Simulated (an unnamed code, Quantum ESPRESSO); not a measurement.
# CaO, rock salt type, strained in the (001) plane: the gap on the mesh at a withheld member of a series

Method. Quantum ESPRESSO 7.5, PBE, GBRV ultrasoft. The cubic cell is relaxed first; each member is held at its strain in the plane while the axis along [001] relaxes. pwcond (ikind = 0) gives the complex bands along [001] at three points across. Fixed occupations. The series steps biaxial strain in the plane.

| biaxial strain in the plane | gap on the mesh (eV) |
| --- | --- |
| -4 % | 3.5460 |
| -3 % | 3.5750 |
| -2 % | 3.6046 |
| -1 % | 3.6344 |
| 0 % | 3.6647 |
| 1 % | 3.6124 |
| 2 % | 3.5627 |
| 4 % | 3.4729 |

**Question.** What is the gap on the mesh at 3 %?

**Worked estimate.** The rows at 2 % and 4 % give a slope of (3.4729 − (3.5627))/(4 − (2)) = −0.0449, so a straight line gives 3.5178 eV. A parabola through these and the row at 1 % gives 3.5162 eV.

**Check.** 3.5168 eV. The line misses by +0.0010 and the parabola by −0.0006 eV. Both misses are under 5 % of the step from the nearer row.

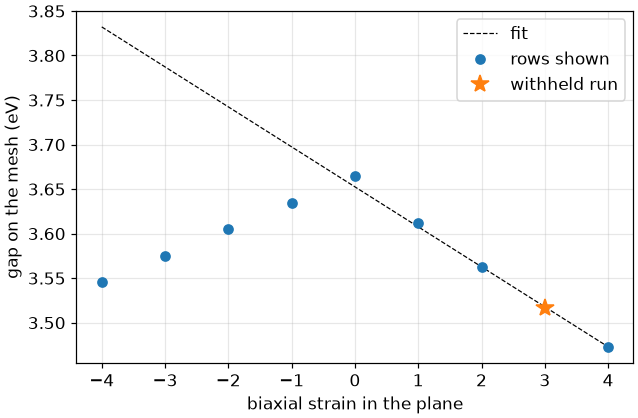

The rows shown, the fit and the withheld run.

Caveats: Atoms keep their symmetric sites, so polar or tilted distortions are left out; semilocal gaps and decay constants are too small; no spin-orbit coupling; three points across.

Measured cost of this study's runs, whether or not they are used above (PBE, CaO, 4 atoms), all on 4 MPI ranks of Intel Xeon Platinum 8375C at 2.90GHz (Ice Lake), shared host:

| program | run | k-mesh | cutoff | runs | wall time |
| --- | --- | --- | --- | --- | --- |
| Quantum ESPRESSO's pw.x | cell relaxation | 8×8×6 | 50 Ry | 9 | 25 to 58 s each |
| Quantum ESPRESSO's pw.x | SCF | 8×8×6 | 40 Ry | 9 | 6.9 to 10 s each |
| Quantum ESPRESSO's pwcond.x | complex bands | – | – | 9 | 44 to 54 s each |

Each time is that of one step. Some steps read the files of earlier runs, which need not all be listed here.
